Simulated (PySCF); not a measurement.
```tsv
atom	x (Å)	y (Å)	z (Å)
Cl	3.3466	-0.0901	0.9850
Si	1.7264	-0.0920	-0.1473
O	0.8448	-1.3322	0.4159
C	-0.5077	-1.5725	0.1548
C	-1.3442	-0.2973	0.2733
O	-0.9887	0.6381	-0.7328
C	-0.2239	1.7130	-0.3060
O	1.0368	1.3564	0.1494
H	2.0185	-0.2538	-1.5640
H	-0.6154	-1.9746	-0.8579
H	-0.8537	-2.3126	0.8811
H	-2.4012	-0.5423	0.1298
H	-1.2016	0.1398	1.2668
H	-0.7182	2.2631	0.5117
H	-0.1229	2.3650	-1.1818
```

Geometry: GFN2-xTB.

All numbers below come from PBE0/pcSseg-1, SCF density, gas phase, non-relativistic (PySCF).

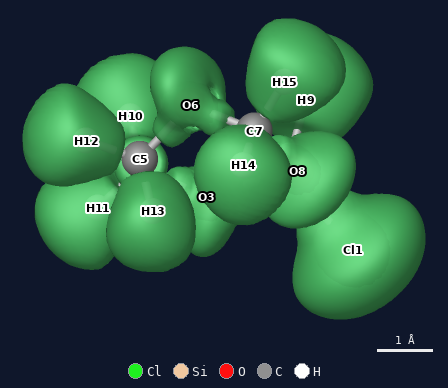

C$_{3}$H$_{7}$ClO$_{3}$Si. Isosurface of the ELF at 0.75 (green), seen from one side. Core shells and regions of very low density are left out.

> Describe the localisation domains.

At this value the surface marks out one region between bonded C–C atoms (shared pairs), seven regions around hydrogen nuclei, one region on Cl in which the atom's valence shell and bonds are merged and three regions on O in which the atom's valence shell and bonds are merged. Along the contacts the grid gives the following. C–O (1.39 Å): the ELF peaks at about 0.90 between the atoms: a polar covalent bond. C–C (1.53 Å): the ELF peaks at about 0.95 between the atoms; a covalent bond.

The PBE0/pcSseg-1 NMR shielding run behind this (15 atoms in its input) took 67 s of wall time on one thread of Arm Neoverse N1, with a peak memory of 0.83 GiB. The host was shared with other jobs.
